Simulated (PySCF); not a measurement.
C6H13Si (charge −1): geometry relaxation

The run: geometry relaxation of C6H13Si, charge −1. Method and program: PBE0-D3(BJ)/ma-def2-SVP geometry optimisation, gas phase (PySCF 2.14.0).

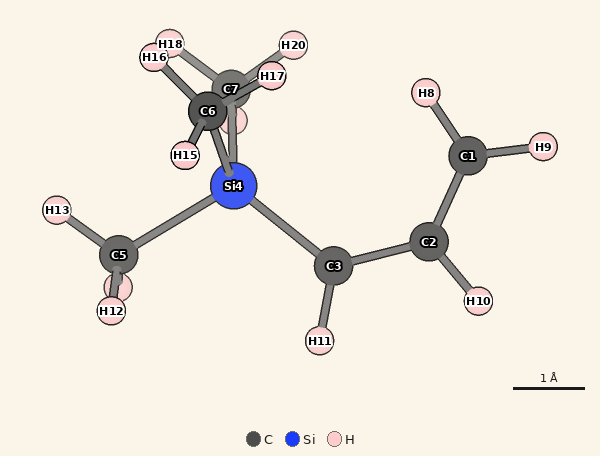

Fig. 1: The input geometry (ball-and-stick view, seen on its broad side; atoms are numbered from 1 in the order of the input).

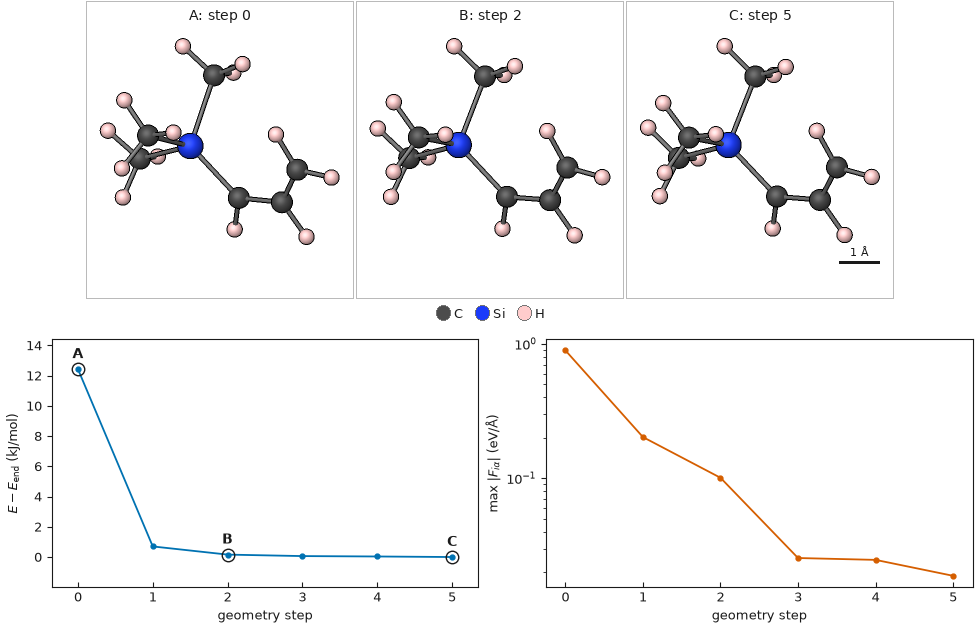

Fig. 2: Frames of the relaxation (ball-and-stick view, seen at a tilt) above the curves, on which the letters mark them (steps are counted from 0).

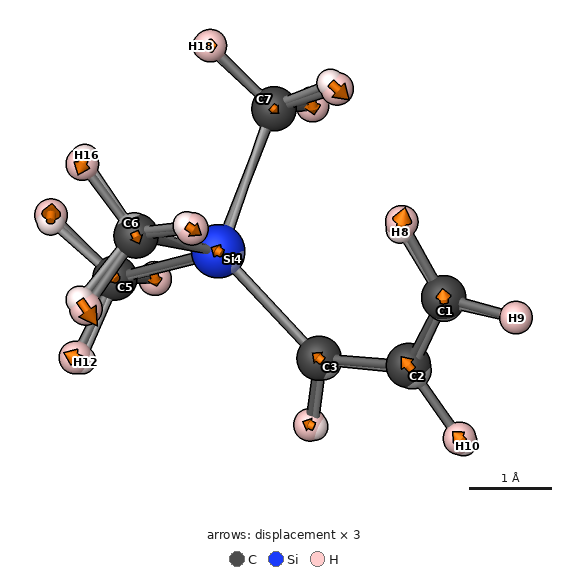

Fig. 3: Start (faint) and end (solid) with the displacements as orange arrows, magnified 3 times (ball-and-stick view, seen at a tilt). The two geometries are laid on each other by the best rigid fit. The energy falls by 12.4 kJ/mol in 5 geometry steps. The largest force component goes from 0.89 to 0.019 eV/Å. The atom that moves furthest after the best rigid fit is H15 (0.13 Å). By element the largest moves are H 0.13 Å, C 0.08 Å, Si 0.06 Å. Distances before and after: Si4–C6 1.942 → 1.913 Å, C1–C2 1.352 → 1.381 Å, C1–H8 1.078 → 1.096 Å, Si4–C5 1.923 → 1.908 Å. Among the angles that change: C3–Si4–C6 118.1° → 114.7°, C6–Si4–C7 101.1° → 104.2°, C1–C2–C3 129.0° → 131.7°. (Atoms are counted from 1 in the order of the input.)

The input that produced these results follows, with the program's output.

### Input
```
{"job": {"xc": "PBE0", "basis": "ma-def2-SVP", "d3": "d3bj", "grid": 1, "kind": "geom"}, "charge": -1, "multiplicity": 1}
C      2.164685     0.613333    -1.706678
C      2.350434     0.106041    -0.467055
C      1.389700    -0.230037     0.507434
Si    -0.413687    -0.064819     0.365357
C     -1.266600    -0.670270     1.978831
C     -1.149797     1.711194     0.093318
C     -1.314558    -1.060592    -1.036080
H      1.178999     0.821788    -2.090904
H      2.994416     0.830553    -2.365974
H      3.391549    -0.069184    -0.178690
H      1.790074    -0.626031     1.437652
H     -0.854814    -0.163281     2.846324
H     -2.338605    -0.489251     1.970943
H     -1.113835    -1.735833     2.122411
H     -0.999660     2.341420     0.968001
H     -2.215573     1.713197    -0.135181
H     -0.637870     2.190474    -0.736704
H     -2.392416    -0.900150    -1.067490
H     -1.144341    -2.130205    -0.931151
H     -0.912106    -0.768615    -2.002052
```

The first line tells a small driver script what to run in PySCF; the rest is the geometry in Å.

Run as:
```bash
OMP_NUM_THREADS=1 python <driver script> task.json out
```

### Output
```
step   0  E = -525.30721422  max force = 0.017372
step   1  E = -525.31168069  max force = 0.003936
step   2  E = -525.31188658  max force = 0.001960
step   3  E = -525.31192387  max force = 0.000496
step   4  E = -525.31193395  max force = 0.000481
step   5  E = -525.31194766  max force = 0.000366
optimisation converged
```

### Trajectory as extended XYZ (Å, eV, eV/Å), 6 frames, from step=0 to step=5
```
20
Properties=species:S:1:pos:R:3:forces:R:3 step=0 energy=-14294.33739
C     2.1647    0.6133   -1.7067    0.2581   0.3442  -0.8933
C     2.3504    0.1060   -0.4671   -0.1811  -0.2752   0.7022
C     1.3897   -0.2300    0.5074   -0.4573  -0.0034   0.0813
Si   -0.4137   -0.0648    0.3654   -0.7208   0.0042   0.1170
C    -1.2666   -0.6703    1.9788    0.3741   0.1780  -0.5312
C    -1.1498    1.7112    0.0933    0.4390  -0.5983   0.0903
C    -1.3146   -1.0606   -1.0361    0.4916   0.3098   0.4751
H     1.1790    0.8218   -2.0909   -0.6041   0.1354  -0.2601
H     2.9944    0.8306   -2.3660    0.3696   0.0887  -0.2713
H     3.3916   -0.0692   -0.1787    0.3156  -0.0487   0.0829
H     1.7901   -0.6260    1.4377   -0.0271  -0.1556   0.3978
H    -0.8548   -0.1633    2.8463    0.2628   0.3082   0.4631
H    -2.3386   -0.4893    1.9709   -0.5427   0.1276  -0.1084
H    -1.1138   -1.7358    2.1224    0.1174  -0.5971   0.0538
H    -0.9997    2.3414    0.9680    0.1507   0.2466   0.4394
H    -2.2156    1.7132   -0.1352   -0.4794  -0.1702  -0.0851
H    -0.6379    2.1905   -0.7367    0.2982   0.2711  -0.4381
H    -2.3924   -0.9002   -1.0675   -0.4567   0.1970   0.1212
H    -1.1443   -2.1302   -0.9312    0.1578  -0.5019   0.0968
H    -0.9121   -0.7686   -2.0021    0.2344   0.1394  -0.5333
20
Properties=species:S:1:pos:R:3:forces:R:3 step=1 energy=-14294.45892
C     2.1032    0.6183   -1.7779   -0.1108   0.0800  -0.1598
C     2.2693    0.0984   -0.5125    0.0496  -0.0788   0.1592
C     1.3354   -0.2525    0.4935    0.0310  -0.0420   0.1332
Si   -0.4656   -0.0748    0.4040    0.2024   0.0572  -0.1508
C    -1.2954   -0.7029    2.0034   -0.0558  -0.0003   0.0299
C    -1.0614    1.7275    0.1533   -0.1812   0.0035   0.0130
C    -1.2752   -1.0355   -1.0380   -0.1761  -0.0088   0.0050
H     1.1107    0.8418   -2.1908    0.0570  -0.0057   0.0034
H     2.9615    0.8280   -2.4234    0.0085  -0.0063   0.0187
H     3.3267   -0.0764   -0.2375   -0.0424   0.0042  -0.0079
H     1.7514   -0.6540    1.4289    0.0123   0.0116  -0.0366
H    -0.8861   -0.1833    2.8871    0.0025   0.0053  -0.0395
H    -2.3869   -0.5319    1.9867    0.0387  -0.0044  -0.0101
H    -1.1253   -1.7842    2.1450    0.0181   0.0286  -0.0343
H    -0.8636    2.3440    1.0471    0.0228  -0.0583  -0.0001
H    -2.1444    1.7758   -0.0658    0.0101   0.0314   0.0134
H    -0.5245    2.1951   -0.6884    0.0408  -0.0578  -0.0003
H    -2.3668   -0.8649   -1.0893    0.0143  -0.0155  -0.0094
H    -1.0993   -2.1199   -0.9341    0.0159   0.0298   0.0368
H    -0.8395   -0.7295   -2.0032    0.0424   0.0264   0.0360
20
Properties=species:S:1:pos:R:3:forces:R:3 step=2 energy=-14294.46453
C     2.1140    0.6247   -1.7785   -0.0136  -0.0076   0.0230
C     2.2773    0.0995   -0.5105    0.0098   0.0050  -0.0022
C     1.3414   -0.2497    0.4942    0.0077   0.0166  -0.0776
Si   -0.4579   -0.0693    0.3841    0.0024  -0.0277   0.1008
C    -1.2703   -0.7018    1.9901   -0.0517  -0.0071   0.0343
C    -1.0811    1.7237    0.1572   -0.0071   0.0561  -0.0375
C    -1.3034   -1.0346   -1.0323    0.0130  -0.0187  -0.0685
H     1.1255    0.8512   -2.1971    0.0235  -0.0029   0.0061
H     2.9785    0.8324   -2.4170   -0.0159  -0.0046   0.0139
H     3.3335   -0.0771   -0.2360   -0.0105   0.0006  -0.0033
H     1.7518   -0.6582    1.4278   -0.0062   0.0040  -0.0121
H    -0.8589   -0.1757    2.8688   -0.0031  -0.0048  -0.0267
H    -2.3628   -0.5416    1.9781    0.0151  -0.0094   0.0054
H    -1.0858   -1.7811    2.1278    0.0084   0.0243  -0.0116
H    -0.8655    2.3251    1.0571    0.0098  -0.0265  -0.0166
H    -2.1664    1.7764   -0.0459    0.0184  -0.0044   0.0072
H    -0.5485    2.1959   -0.6862   -0.0130  -0.0127   0.0233
H    -2.3938   -0.8586   -1.0750    0.0247   0.0061   0.0108
H    -1.1278   -2.1175   -0.9133   -0.0019   0.0258   0.0052
H    -0.8684   -0.7400   -2.0026   -0.0101  -0.0120   0.0262
20
Properties=species:S:1:pos:R:3:forces:R:3 step=3 energy=-14294.46554
C     2.1124    0.6170   -1.7730    0.0133  -0.0047   0.0224
C     2.2752    0.0876   -0.5070   -0.0117   0.0010  -0.0215
C     1.3384   -0.2646    0.4949   -0.0049   0.0168   0.0057
Si   -0.4596   -0.0703    0.3905   -0.0255  -0.0037  -0.0129
C    -1.2909   -0.7011    1.9875    0.0139  -0.0029   0.0055
C    -1.0681    1.7286    0.1612    0.0156   0.0036   0.0001
C    -1.2973   -1.0228   -1.0403    0.0043  -0.0075   0.0034
H     1.1258    0.8469   -2.1915   -0.0037   0.0023  -0.0015
H     2.9776    0.8245   -2.4098   -0.0022   0.0004   0.0010
H     3.3304   -0.0922   -0.2332    0.0044  -0.0023   0.0013
H     1.7491   -0.6729    1.4281    0.0006  -0.0020  -0.0007
H    -0.8867   -0.1721    2.8668   -0.0035  -0.0001   0.0031
H    -2.3830   -0.5452    1.9666   -0.0027   0.0002  -0.0057
H    -1.1014   -1.7786    2.1261    0.0039  -0.0014   0.0030
H    -0.8409    2.3258    1.0601    0.0049   0.0012  -0.0004
H    -2.1529    1.7915   -0.0367   -0.0042  -0.0020   0.0019
H    -0.5331    2.1930   -0.6837   -0.0001   0.0023  -0.0008
H    -2.3855   -0.8401   -1.0899   -0.0041   0.0038  -0.0007
H    -1.1278   -2.1059   -0.9223   -0.0035  -0.0039  -0.0017
H    -0.8518   -0.7263   -2.0038    0.0052  -0.0011  -0.0016
20
Properties=species:S:1:pos:R:3:forces:R:3 step=4 energy=-14294.46582
C     2.1137    0.6264   -1.7655    0.0073  -0.0021   0.0006
C     2.2740    0.0937   -0.5011   -0.0053   0.0087  -0.0016
C     1.3355   -0.2569    0.4996   -0.0025  -0.0247   0.0053
Si   -0.4631   -0.0731    0.3893    0.0001   0.0188  -0.0163
C    -1.2954   -0.7052    1.9852    0.0114   0.0059  -0.0072
C    -1.0652    1.7273    0.1567   -0.0125  -0.0157   0.0082
C    -1.2959   -1.0282   -1.0433    0.0074   0.0047   0.0165
H     1.1281    0.8585   -2.1852   -0.0056   0.0035  -0.0012
H     2.9798    0.8343   -2.4007    0.0036   0.0002  -0.0030
H     3.3285   -0.0885   -0.2262    0.0029  -0.0013   0.0013
H     1.7447   -0.6734    1.4297    0.0010  -0.0019   0.0031
H    -0.8966   -0.1725    2.8645   -0.0016   0.0032   0.0073
H    -2.3882   -0.5557    1.9605   -0.0054  -0.0020  -0.0026
H    -1.0995   -1.7812    2.1257    0.0021  -0.0058   0.0035
H    -0.8306    2.3240    1.0537    0.0032   0.0055   0.0039
H    -2.1506    1.7944   -0.0362   -0.0079   0.0060  -0.0009
H    -0.5314    2.1874   -0.6908    0.0042   0.0025  -0.0074
H    -2.3830   -0.8411   -1.0991   -0.0049   0.0012  -0.0034
H    -1.1313   -2.1116   -0.9213   -0.0034  -0.0073  -0.0002
H    -0.8435   -0.7358   -2.0047    0.0058   0.0005  -0.0061
20
Properties=species:S:1:pos:R:3:forces:R:3 step=5 energy=-14294.46619
C     2.1164    0.6230   -1.7631   -0.0029   0.0069  -0.0124
C     2.2723    0.0831   -0.5015    0.0047  -0.0054   0.0087
C     1.3312   -0.2699    0.4956    0.0046  -0.0036   0.0044
Si   -0.4661   -0.0716    0.3873    0.0188  -0.0012  -0.0013
C    -1.2966   -0.7058    1.9832   -0.0054   0.0066  -0.0119
C    -1.0581    1.7332    0.1632   -0.0092  -0.0162   0.0018
C    -1.3017   -1.0195   -1.0478   -0.0071   0.0099   0.0125
H     1.1322    0.8617   -2.1829   -0.0006   0.0024   0.0007
H     2.9841    0.8304   -2.3963    0.0048   0.0005  -0.0025
H     3.3259   -0.1053   -0.2261   -0.0016  -0.0005  -0.0004
H     1.7378   -0.6910    1.4249   -0.0010  -0.0021   0.0026
H    -0.9055   -0.1674    2.8626   -0.0012   0.0035   0.0033
H    -2.3908   -0.5662    1.9542   -0.0024  -0.0032   0.0036
H    -1.0913   -1.7797    2.1269    0.0011  -0.0031   0.0012
H    -0.8115    2.3260    1.0596   -0.0002   0.0031   0.0020
H    -2.1448    1.8086   -0.0209   -0.0007   0.0050  -0.0004
H    -0.5275    2.1914   -0.6875   -0.0006   0.0016  -0.0043
H    -2.3866   -0.8213   -1.1100   -0.0013  -0.0012  -0.0062
H    -1.1489   -2.1044   -0.9236   -0.0026  -0.0031   0.0012
H    -0.8405   -0.7329   -2.0069    0.0029   0.0002  -0.0026
```

### Results in brief

| quantity | value |
| --- | --- |
| outcome | converged |
| total energy | −525.311948 hartree |
| point group | C1 |
| hardware | 1 CPU thread, shared host |
| wall time | 82 s |
| peak memory | 0.99 GiB |

Hardware used: one thread of Arm Neoverse V2. The machine was shared with other jobs.
